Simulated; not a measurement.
Geometry relaxation of CF3

System: CF3, multiplicity 2.
Method: PBE0/def2-SVP, UKS.

Figures and captions count atoms from 1; the log counts them from 0 in places.

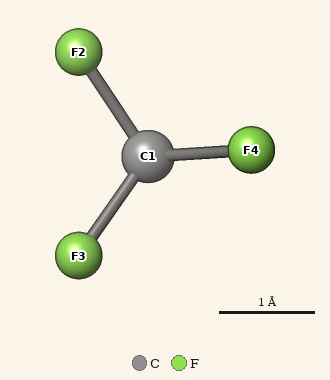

Figure 1. The input geometry (ball-and-stick view, seen at a tilt; atoms are numbered from 1 in the order of the input).

Input file:
```yaml
crystal:
  periodic: [false, false, false]
  atoms:
    - {symbol: C, position_ang: [-0.289000, 0.902920, -0.574830]}
    - {symbol: F, position_ang: [-1.519290, 1.000270, -1.099280]}
    - {symbol: F, position_ang: [0.030820, 2.122030, -0.117010]}
    - {symbol: F, position_ang: [0.551000, 0.620850, -1.578300]}
basis:
  gaussian: {orbitals: def2-SVP}
magnetization: {spin_polarized: true, initial_magnetization: 1}
hamiltonian: {xc: pbe0}
relax: {}
```

Launch command:
```bash
dft run in.yaml --threads 1 --pin off --max-ram 3480MiB --events-out events.jsonl --progress --plain --runs-dir runs
```

Log:
```
The last accepted step is kept in runs//last_step.txt (removed where the run ends without a failure and the disk answers)
Functional definition: PBE0
  name "PBE0"
  parameter a = 0.25
  parameter kappa = 0.804
  parameter beta = 0.06672455060314922
  exchange = (1 - a)*pbe_x(kappa = kappa, mu = beta*pi^2/3) + a*exact_x
  correlation = pbe_c(beta = beta)
590 factors; integrals over basis functions are off by at most 2.0e-4 eV
mean field evaluation 1: about -9167.8799 eV, gradient 2.3e1 eV
mean field evaluation 2: about -9166.2406 eV, gradient 3.3e1 eV
mean field evaluation 4: about -9169.5234 eV, gradient 3.1e-1 eV
mean field evaluation 8: about -9169.5598 eV, gradient 7.5e-2 eV
mean field evaluation 16: about -9169.5598 eV, gradient 4.0e-5 eV
mean field -9169.55981197 eV, -336.9751077389 hartree, gradient 4.0e-5 eV, S^2 0.751735; 0 other end points of the search recorded, 0 dependent functions left out
the calculation of the forces begins
reference -9169.55982095 eV, -336.9751080691 hartree; 17, 16 occupied and 39, 40 virtual orbitals, 590 factors
relax step   1: F+E_penalty+E_count = -9169.55981197 eV  Δ(F+E_penalty+E_count) = +0.000e0 eV  max|allowed force component| = 2.671e0 eV/Å  Δτ_max = 0.0000 Å  (26 SCF iters, accepted)
these checks for a lower state are left out or cut short: starts, cluster_reference, orbital_swaps, neighbouring_geometries, increment
590 factors; integrals over basis functions are off by at most 2.5e-4 eV
mean field -9169.73010991 eV, -336.9813660728 hartree, gradient 2.7e-5 eV, S^2 0.751642; 0 other end points of the search recorded, 0 dependent functions left out
the calculation of the forces begins
reference -9169.73011874 eV, -336.9813663972 hartree; 17, 16 occupied and 39, 40 virtual orbitals, 590 factors
relax step   2: F+E_penalty+E_count = -9169.73010991 eV  Δ(F+E_penalty+E_count) = -1.703e-1 eV  max|allowed force component| = 8.087e-1 eV/Å  Δτ_max = 0.0772 Å  (28 SCF iters, accepted)
these checks for a lower state are left out or cut short: starts, cluster_reference, orbital_swaps, neighbouring_geometries, increment
590 factors; integrals over basis functions are off by at most 2.6e-4 eV
mean field -9169.74762369 eV, -336.9820096925 hartree, gradient 2.6e-5 eV, S^2 0.751608; 0 other end points of the search recorded, 0 dependent functions left out
the calculation of the forces begins
reference -9169.74763258 eV, -336.9820100191 hartree; 17, 16 occupied and 39, 40 virtual orbitals, 590 factors
relax step   3: F+E_penalty+E_count = -9169.74762369 eV  Δ(F+E_penalty+E_count) = -1.751e-2 eV  max|allowed force component| = 2.434e-1 eV/Å  Δτ_max = 0.0106 Å  (28 SCF iters, accepted)
these checks for a lower state are left out or cut short: starts, cluster_reference, orbital_swaps, neighbouring_geometries, increment
590 factors; integrals over basis functions are off by at most 2.7e-4 eV
mean field evaluation 32: about -9169.7129 eV, gradient 9.7e-4 eV
mean field -9169.74925429 eV, -336.9820696159 hartree, gradient 2.6e-5 eV, S^2 0.751595; 0 other end points of the search recorded, 0 dependent functions left out
the calculation of the forces begins
reference -9169.74926321 eV, -336.9820699438 hartree; 17, 16 occupied and 39, 40 virtual orbitals, 590 factors
relax step   4: F+E_penalty+E_count = -9169.74925429 eV  Δ(F+E_penalty+E_count) = -1.631e-3 eV  max|allowed force component| = 2.281e-2 eV/Å  Δτ_max = 0.0052 Å  (31 SCF iters, accepted)
these checks for a lower state are left out or cut short: starts, cluster_reference, orbital_swaps, neighbouring_geometries, increment
590 factors; integrals over basis functions are off by at most 2.7e-4 eV
mean field -9169.74928032 eV, -336.9820705725 hartree, gradient 5.8e-5 eV, S^2 0.751596; 0 other end points of the search recorded, 0 dependent functions left out
the calculation of the forces begins
reference -9169.74928924 eV, -336.9820709003 hartree; 17, 16 occupied and 39, 40 virtual orbitals, 590 factors
relax step   5: F+E_penalty+E_count = -9169.74928032 eV  Δ(F+E_penalty+E_count) = -2.603e-5 eV  max|allowed force component| = 3.170e-3 eV/Å  Δτ_max = 0.0009 Å  (21 SCF iters, accepted)
```

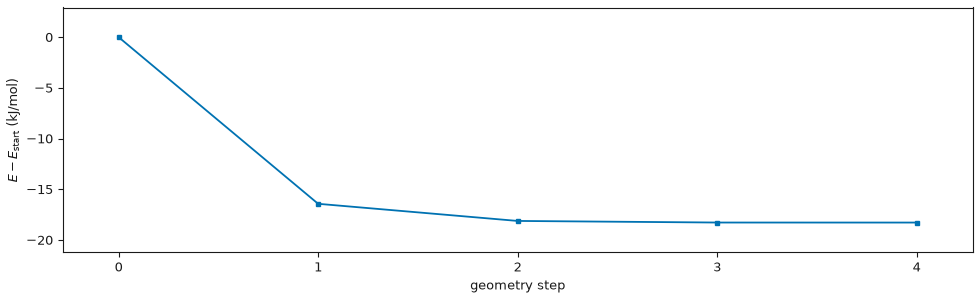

Figure 2. Progress of the relaxation, step by step (the first geometry is step 0 here and step 1 in the log).

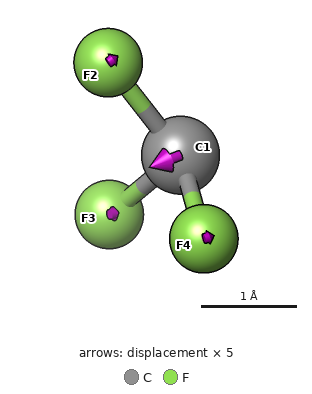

Figure 3. The starting structure with the displacements as pink arrows, magnified 5 times (ball-and-stick view, seen at a tilt). The two geometries are laid on each other by the best rigid fit. C1 moves most after the best rigid fit: 0.078 Å. By element the largest moves are C 0.078 Å, F 0.027 Å. Among the contacts that change: C1–F2 1.341 → 1.310 Å. Among the angles that change: F2–C1–F3 106.6° → 111.4°. Over 4 geometry steps the energy falls by 18.3 kJ/mol. Largest force component: 2.7 eV/Å at the start, 0.0032 eV/Å at the end. (Atoms are counted from 1 in the order of the input.)

```
590 factors; integrals over basis functions are off by at most 2.7e-4 eV
mean field -9169.74928032 eV, -336.9820705725 hartree, gradient 5.8e-5 eV, S^2 0.751596; 1 other end points of the search recorded, 0 dependent functions left out
the calculation of the forces begins
reference -9169.74928924 eV, -336.9820709003 hartree; 17, 16 occupied and 39, 40 virtual orbitals, 590 factors
Total energy: -9169.74928924 eV, -336.9820709003 hartree
Atom 0 at    -0.294420     0.958610    -0.629882 Å, force    -0.002089     0.002340     0.000658 eV/Å
Atom 1 at    -1.523789     0.978372    -1.083354 Å, force    -0.000065    -0.002772    -0.001653 eV/Å
Atom 2 at     0.036974     2.107845    -0.094331 Å, force     0.003170    -0.000446     0.000391 eV/Å
Atom 3 at     0.554765     0.601243    -1.561853 Å, force    -0.001016     0.000878     0.000604 eV/Å
Dipole moment:     0.002049    -0.032997     0.034448 e Å
```

Trajectory as extended XYZ (Å, eV, eV/Å), 5 frames, from step=1 to step=5:
```
4
Properties=species:S:1:pos:R:3:forces:R:3 step=1 energy=-9169.55981
C    -0.2890    0.9029   -0.5748   -0.2517   2.6709  -2.6534
F    -1.5193    1.0003   -1.0993    0.7624  -0.7853   0.9657
F     0.0308    2.1220   -0.1170   -0.0749  -1.3911   0.4352
F     0.5510    0.6209   -1.5783   -0.4358  -0.4945   1.2525
4
Properties=species:S:1:pos:R:3:forces:R:3 step=2 energy=-9169.73011
C    -0.2936    0.9572   -0.6296   -0.0703   0.3913  -0.3366
F    -1.5386    0.9763   -1.0852    0.8087   0.0263   0.2270
F     0.0403    2.1189   -0.0847   -0.2005  -0.7038  -0.4124
F     0.5654    0.5937   -1.5699   -0.5379   0.2862   0.5220
4
Properties=species:S:1:pos:R:3:forces:R:3 step=3 energy=-9169.74762
C    -0.2941    0.9591   -0.6310   -0.0296   0.0837  -0.0490
F    -1.5284    0.9775   -1.0835    0.2434   0.0175   0.0516
F     0.0379    2.1110   -0.0909   -0.0566  -0.1996  -0.1384
F     0.5581    0.5985   -1.5640   -0.1572   0.0984   0.1358
4
Properties=species:S:1:pos:R:3:forces:R:3 step=4 energy=-9169.74925
C    -0.2944    0.9580   -0.6293   -0.0003   0.0205  -0.0228
F    -1.5234    0.9788   -1.0834   -0.0105  -0.0136   0.0015
F     0.0367    2.1077   -0.0948    0.0096   0.0009   0.0142
F     0.5546    0.6015   -1.5620    0.0011  -0.0077   0.0071
4
Properties=species:S:1:pos:R:3:forces:R:3 step=5 energy=-9169.74928
C    -0.2944    0.9586   -0.6299   -0.0021   0.0023   0.0007
F    -1.5238    0.9784   -1.0834   -0.0001  -0.0028  -0.0017
F     0.0370    2.1078   -0.0943    0.0032  -0.0004   0.0004
F     0.5548    0.6012   -1.5619   -0.0010   0.0009   0.0006
```

Key numbers:

| quantity | value |
| --- | --- |
| outcome | converged |
| total energy | −336.982071 hartree |
| basis functions | 56 |
| largest force | 0.003 eV/Å |
| ⟨S²⟩ | 0.752 |
| SCF solution under orbital rotations | stable |
| dipole moment | 0.23 D |
| hardware | 1 thread of Arm Neoverse V1, 24 GiB of memory available, shared host |
| wall time | 11 s |
| peak memory | 0.13 GiB |
